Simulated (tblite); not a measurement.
Molecular dynamics of C₃H₇BrO (part 1 of 2)

The run: molecular dynamics of C₃H₇BrO (3-bromo-1-propanol), SMILES OCCCBr. Method and program: GFN2-xTB Langevin dynamics, gas phase (tblite 0.8.0).

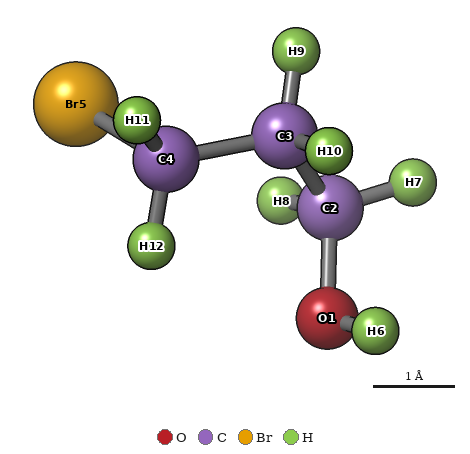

**Figure 1.** The structure as given in the input (ball-and-stick view, seen at an oblique angle; atoms are numbered from 1 in the order of the input). Bond lengths as drawn: Br–C 1.95 Å, C–C 1.52 to 1.53 Å, C–H 1.09 to 1.10 Å, C–O 1.41 Å and H–O 0.96 Å.

## Input
```
{"job": {"dt": 1.5, "steps": 8000, "equilibration": 400, "friction": 0.005, "h_mass": 4.0, "temperature": 300, "xc": "GFN2-xTB", "basis": "xTB", "kind": "md"}, "charge": 0, "multiplicity": 1}
O      1.521902     0.341772    -0.782874
C      0.847239     0.791427     0.366369
C     -0.080499    -0.276612     0.954461
C     -1.188421    -0.642907    -0.016819
Br    -2.516090     0.783807    -0.149850
H      2.123847    -0.370189    -0.539233
H      1.559309     1.123037     1.134339
H      0.263358     1.656798     0.042714
H     -0.500702     0.086019     1.894169
H      0.499243    -1.181007     1.167244
H     -1.732767    -1.529936     0.303344
H     -0.791624    -0.784953    -1.021706
```

The first line tells a small driver script what to run in tblite; the rest is the geometry in Å.

Run on 1 CPU thread, shared host.

Launched with:
```bash
OMP_NUM_THREADS=1 python <driver script> task.json out
```

## What the program printed
```
t/fs     T/K   E - E0/eV
     0.0    351.7     0.0000
   525.0    219.5     0.3694
  1050.0    231.1     0.3349
  1575.0    282.1     0.2556
  2100.0    236.0     0.3724
  2625.0    240.5     0.3943
  3150.0    203.3     0.3496
  3675.0    263.8     0.5302
  4200.0    328.4     0.4595
  4725.0    255.8     0.4699
  5250.0    308.1     0.5523
  5775.0    281.9     0.4321
  6300.0    348.1     0.3620
  6825.0    302.1     0.3987
  7350.0    326.7     0.4551
  7875.0    328.1     0.4892
  8400.0    224.4     0.3987
  8925.0    289.7     0.4468
  9450.0    243.0     0.3787
  9975.0    312.2     0.6386
 10500.0    269.8     0.3636
 11025.0    475.7     0.5477
 11550.0    359.5     0.4309
 12075.0    376.7     0.3421
 12600.0    331.4     0.4007
```

## Trajectory as extended XYZ (Å, eV, eV/Å), 25 frames, from step=0 to step=8400
```
12
Properties=species:S:1:pos:R:3:forces:R:3 step=0 time_fs=0.0 energy=-493.43860 temperature=351.7
O     1.5219    0.3418   -0.7829    0.0000  -0.0010   0.0000
C     0.8472    0.7914    0.3664    0.0000   0.0010   0.0000
C    -0.0805   -0.2766    0.9545    0.0010   0.0000  -0.0010
C    -1.1884   -0.6429   -0.0168   -0.0010   0.0000   0.0010
Br   -2.5161    0.7838   -0.1498    0.0000   0.0000   0.0000
H     2.1238   -0.3702   -0.5392    0.0000   0.0000   0.0000
H     1.5593    1.1230    1.1343    0.0000   0.0010   0.0010
H     0.2634    1.6568    0.0427    0.0000   0.0010   0.0000
H    -0.5007    0.0860    1.8942    0.0010   0.0000  -0.0010
H     0.4992   -1.1810    1.1672    0.0000   0.0010   0.0000
H    -1.7328   -1.5299    0.3033   -0.0020  -0.0020  -0.0020
H    -0.7916   -0.7850   -1.0217    0.0010   0.0000   0.0020
12
Properties=species:S:1:pos:R:3:forces:R:3 step=350 time_fs=525.0 energy=-493.06925 temperature=219.5
O     1.1525   -1.3976   -0.3049    0.4160  -0.8350  -1.1680
C     0.5944   -0.3108    0.3114   -1.1530   1.5650  -1.0350
C    -0.5350   -0.7529    1.2425    1.4490   1.4540   1.7830
C    -1.7689   -1.2243    0.5886   -0.8120  -2.4650   0.4700
Br   -2.9422    0.0851   -0.0771   -0.4930   0.8480  -0.1690
H     1.8946   -1.6964    0.2100    0.3620  -0.3380   0.2210
H     1.3474    0.2798    0.8178    0.1620   0.1700   0.5410
H     0.1986    0.4001   -0.4959    0.1860  -0.9230   0.7020
H    -0.7308    0.1512    1.8880   -0.1130  -0.9190  -0.2510
H    -0.0739   -1.5543    1.8811   -0.6660   0.5100  -0.3390
H    -2.3359   -1.9118    1.2850    0.1860   0.9480  -0.2840
H    -1.5725   -1.8924   -0.2418    0.4770  -0.0150  -0.4700
12
Properties=species:S:1:pos:R:3:forces:R:3 step=700 time_fs=1050.0 energy=-493.10371 temperature=231.1
O     1.3981    0.3942   -0.6742    0.1730  -0.6020   0.5810
C     0.5207    0.8721    0.3266   -0.1280   0.1190  -0.7800
C     0.0508   -0.1967    1.3411   -0.5190   0.1080  -1.4430
C    -0.9277   -1.1697    0.6588   -0.3860  -0.8310   2.2510
Br   -2.5336   -0.3012   -0.0018   -0.1580  -0.0710   0.3520
H     2.1151   -0.0478   -0.1974    0.0910   0.0310  -0.3620
H     1.0223    1.7041    0.8131   -0.0270   0.2350   0.5150
H    -0.2955    1.2910   -0.2983    0.0240  -0.2330   0.6990
H    -0.4005    0.2865    2.1917   -0.4530   0.2550   0.1640
H     0.8694   -0.7748    1.7342    0.5890  -0.2400  -0.0620
H    -1.1544   -2.0445    1.3680   -0.3830   1.4090  -0.4100
H    -0.5909   -1.7112   -0.1694    1.1770  -0.1800  -1.5030
12
Properties=species:S:1:pos:R:3:forces:R:3 step=1050 time_fs=1575.0 energy=-493.18305 temperature=282.1
O     0.9731   -1.1286   -0.6930    0.3280  -0.6760  -0.0320
C     0.5374    0.0940   -0.1895    1.4780   0.7260   1.3920
C     0.0111    0.0453    1.2639   -0.5480   1.4280  -0.3760
C    -1.1652   -0.8695    1.3747   -0.1490  -0.5020  -1.0600
Br   -2.7498   -0.0024    0.5838    0.0420  -0.1370  -0.1630
H     1.7394   -1.5373   -0.2403   -0.5070   0.6710   0.0070
H     1.3370    0.8761   -0.1464   -0.0060  -0.4700  -0.3430
H    -0.1729    0.4368   -0.8921   -1.0780   0.2900  -0.5890
H    -0.2826    1.0670    1.6434    0.2200  -0.6650  -0.7150
H     0.8105   -0.2271    1.9132    0.6650  -0.7080   0.5080
H    -1.4785   -1.0031    2.3867    0.0370  -0.6080   0.5810
H    -0.9550   -1.7980    0.7756   -0.4820   0.6520   0.7900
12
Properties=species:S:1:pos:R:3:forces:R:3 step=1400 time_fs=2100.0 energy=-493.06623 temperature=236.0
O     0.8474   -0.7633   -0.1897   -0.0900   1.4140  -0.0350
C    -0.1161    0.2318   -0.6410    1.0800  -1.3890   0.3910
C    -0.6541    1.0059    0.5063    0.6980  -0.6360   2.0020
C    -1.4436    0.0506    1.4151    0.4620  -0.3650  -0.8120
Br   -3.1435   -0.2617    0.4876   -0.2280  -0.2180   0.3020
H     1.6056   -0.1998    0.0878   -0.4730  -0.9040  -0.1130
H     0.3941    0.7998   -1.3829    0.1120   0.8390  -0.6920
H    -0.9648   -0.2668   -1.0625   -0.1910  -0.6950  -0.6340
H    -1.3502    1.7077    0.2193   -1.2530   1.9110  -1.0560
H     0.1174    1.5252    1.0823    0.1990  -0.1740   0.0460
H    -1.6782    0.4778    2.3815    0.0660  -0.1900   0.1220
H    -0.9139   -0.9203    1.4208   -0.3810   0.4080   0.4800
12
Properties=species:S:1:pos:R:3:forces:R:3 step=1750 time_fs=2625.0 energy=-493.04435 temperature=240.5
O     0.2341   -0.1544   -0.9864   -0.2500  -0.0950   0.6500
C    -0.7700    0.8032   -0.7688   -1.4170  -0.0360  -2.4630
C    -1.2181    1.1007    0.6411   -0.3650   0.6120  -0.0350
C    -1.9271   -0.0387    1.3390    0.9420  -1.7190   0.0900
Br   -3.7100   -0.4705    0.5223    0.8260   0.2860   0.4620
H     1.0092    0.1153   -0.4808    0.1020  -0.0880  -0.0260
H    -0.4047    1.7561   -1.2321   -0.4950  -0.3220   0.1800
H    -1.6908    0.4241   -1.3906    1.5460   0.6160   0.8780
H    -1.9436    1.9812    0.6069    1.0870  -0.8850   0.0890
H    -0.2746    1.3716    1.1425   -0.5720   0.0440   0.5420
H    -2.0306    0.1710    2.3935   -0.6520   0.2920   0.2180
H    -1.3330   -1.0272    1.3519   -0.7520   1.2950  -0.5850
12
Properties=species:S:1:pos:R:3:forces:R:3 step=2100 time_fs=3150.0 energy=-493.08898 temperature=203.3
O     0.2219    1.2980   -1.0333   -0.2600   0.1620   0.3960
C    -0.6853    2.2053   -0.3977   -1.1120  -2.3060  -0.0440
C    -1.1755    1.6516    1.0254   -0.0420   0.2210  -2.4660
C    -1.5623    0.1638    1.0031    0.9210   0.8830  -1.6290
Br   -3.3112   -0.0365    0.1647    0.0230  -0.1290   0.0130
H     1.0213    1.1798   -0.4963   -0.2650   0.1890  -0.0790
H    -0.1921    3.1560   -0.3236   -0.2730   0.6390   0.1690
H    -1.5984    2.1747   -1.0514    0.9380   0.4680   0.2700
H    -2.0424    2.2378    1.3069    0.0920   0.2020   0.2860
H    -0.3292    1.8367    1.6187    0.8040  -0.0450   1.4270
H    -1.6403   -0.1501    2.0055   -0.1100  -0.7440   0.9760
H    -0.8305   -0.4319    0.3881   -0.7160   0.4590   0.6810
12
Properties=species:S:1:pos:R:3:forces:R:3 step=2450 time_fs=3675.0 energy=-492.90838 temperature=263.8
O    -0.1666    1.4705    0.2686    0.5630  -0.8810   0.1130
C    -1.1013    2.1602   -0.4853   -2.0010  -0.1260   0.9700
C    -2.0561    2.9536    0.4601   -1.8280  -0.8280  -1.0940
C    -2.9065    2.0363    1.4361    1.9640   0.0260  -0.4940
Br   -4.1519    0.8818    0.3322    0.6060   0.7170   0.9600
H     0.6768    1.9259    0.3605   -0.1980   0.2340  -0.1390
H    -0.6810    2.8359   -1.2081    0.2280   0.1800  -0.4210
H    -1.8286    1.4523   -0.9504    1.0620  -0.0100  -0.1840
H    -2.8066    3.4579   -0.2631    1.1890  -0.2010   1.4130
H    -1.4512    3.5987    1.0586   -0.0470   0.7670   0.3320
H    -3.4153    2.6925    2.1505   -0.4050  -0.4640  -0.4360
H    -2.1841    1.3710    2.0315   -1.1320   0.5840  -1.0210
12
Properties=species:S:1:pos:R:3:forces:R:3 step=2800 time_fs=4200.0 energy=-492.97906 temperature=328.4
O     0.0109    1.5026    1.2503   -0.7190  -0.9140   0.6150
C    -1.1069    1.5225    0.3956    1.6990   0.8940  -2.8700
C    -1.9254    2.8136    0.4515   -0.0960   1.0470   1.6320
C    -3.0897    2.7256    1.4666    0.0350  -0.0090  -1.5090
Br   -4.4333    1.5462    0.7013   -0.2990  -0.5000  -0.0370
H     0.5489    2.2885    1.2101   -0.0080   0.4490  -0.3080
H    -0.6642    1.6083   -0.7204   -0.7390  -0.7860   1.6320
H    -1.6344    0.5594    0.4979    0.1260   0.6840   0.0950
H    -2.2832    3.1777   -0.5178   -0.0480  -0.4890   0.1180
H    -1.2507    3.6402    0.8313   -0.4270  -0.7180  -0.2890
H    -3.6646    3.6490    1.5213    0.4970   0.1760   0.5250
H    -2.7671    2.2769    2.3891   -0.0210   0.1650   0.3960
12
Properties=species:S:1:pos:R:3:forces:R:3 step=3150 time_fs=4725.0 energy=-492.96867 temperature=255.8
O    -1.0176    1.1880    2.5793   -0.6260  -0.4210   0.1920
C    -1.5349    1.4046    1.2876   -0.3770   1.2630   0.3380
C    -2.2231    2.8146    1.1247   -0.2570   0.1300  -0.4010
C    -3.7444    2.7854    1.2617   -0.9520   2.1010  -1.1030
Br   -4.6959    1.8427   -0.2449    0.5430  -0.1020   0.5580
H    -0.4974    1.9326    2.8815    0.1660   0.2440  -0.1530
H    -0.7079    1.2658    0.5895   -0.1200   0.1910  -0.4130
H    -2.3159    0.6639    1.1058    0.2490  -0.2110   0.0950
H    -2.0746    3.2374    0.1391    0.5080  -0.2690  -0.5500
H    -1.8067    3.6022    1.7846   -0.2020  -0.6940   0.1820
H    -4.2762    3.8371    1.1011    1.4720  -1.6840   0.6680
H    -4.0648    2.3833    2.1897   -0.4060  -0.5490   0.5890
12
Properties=species:S:1:pos:R:3:forces:R:3 step=3500 time_fs=5250.0 energy=-492.88635 temperature=308.1
O    -2.0098    0.4797    3.1965   -0.0150   0.1400  -0.3250
C    -1.8970    1.1602    1.9694   -0.2760   0.0940  -1.0250
C    -2.6875    2.5305    1.9574    0.0280  -2.1350   2.5960
C    -4.1775    2.3776    1.8183   -1.3140   1.3620   1.0560
Br   -4.6176    1.4494    0.2944   -0.5620  -0.8930  -2.1680
H    -1.4986    0.9379    3.8746   -0.0660   0.0000  -0.0970
H    -0.8491    1.3907    1.7202   -0.0130  -0.0200   0.1940
H    -2.2285    0.4271    1.1524    0.0460   0.9980   1.1010
H    -2.3573    3.2127    1.2286    0.6590   0.5710  -0.8690
H    -2.5416    2.9339    2.9893    0.2130   0.1470  -0.6600
H    -4.5836    3.4096    1.7555    0.0180  -0.2540  -0.2910
H    -4.8605    1.9104    2.5569    1.2840  -0.0100   0.4870
12
Properties=species:S:1:pos:R:3:forces:R:3 step=3850 time_fs=5775.0 energy=-493.00654 temperature=281.9
O    -3.4263    1.6815    3.6952    1.6930  -0.3930   0.1700
C    -2.5669    1.3160    2.5284   -1.8030   0.6910   1.3930
C    -2.0669    2.6332    1.8708   -1.3970  -1.4210  -0.8380
C    -3.3990    3.3270    1.4174    1.1890   0.4460  -0.2550
Br   -4.0427    2.6850   -0.2917    0.1160  -0.2100  -0.3150
H    -2.8952    1.7133    4.5444   -0.6430  -0.0110  -1.4870
H    -1.8500    0.5918    2.8724    0.6800   0.0400  -0.0530
H    -3.3110    0.7743    1.9139    0.5200   0.3560  -0.1920
H    -1.3259    2.4137    1.0700   -0.8490   0.1220   0.1300
H    -1.5407    3.2168    2.5812    0.2020   0.7070   0.8390
H    -3.2877    4.4163    1.2739    0.0590  -0.4280   0.2330
H    -4.2222    3.1013    2.0864    0.2340   0.1010   0.3760
12
Properties=species:S:1:pos:R:3:forces:R:3 step=4200 time_fs=6300.0 energy=-493.07656 temperature=348.1
O    -3.7683    0.6865    3.0398   -0.3420  -0.2160  -0.0440
C    -2.9116    0.5926    1.9205    0.3520   0.2330   1.1730
C    -1.9568    1.7483    1.9208    3.1300   0.1240   0.4420
C    -2.5840    3.0680    1.6642   -1.5420   0.8580   1.2250
Br   -3.5081    3.1050   -0.0020    0.0890   0.2800  -1.1080
H    -3.2801    0.8011    3.8665    0.1390  -0.1210  -0.2630
H    -2.3140   -0.3212    1.9266   -0.2200  -0.3480  -0.0340
H    -3.5368    0.6715    1.0656   -0.6500  -0.3790  -0.7550
H    -1.1003    1.6077    1.1813   -1.0130  -0.0800   0.5780
H    -1.4215    1.7692    2.9372   -0.6590   0.1290  -1.0340
H    -1.9813    3.9538    1.8412    0.5350  -0.1020  -0.6120
H    -3.4453    3.2449    2.3286    0.1810  -0.3770   0.4320
```

The tblite run behind this (12 atoms in its input) needed 38 s (wall time) on one thread of Arm Neoverse V1, with a peak memory of 0.49 GiB. The machine was shared with other jobs.
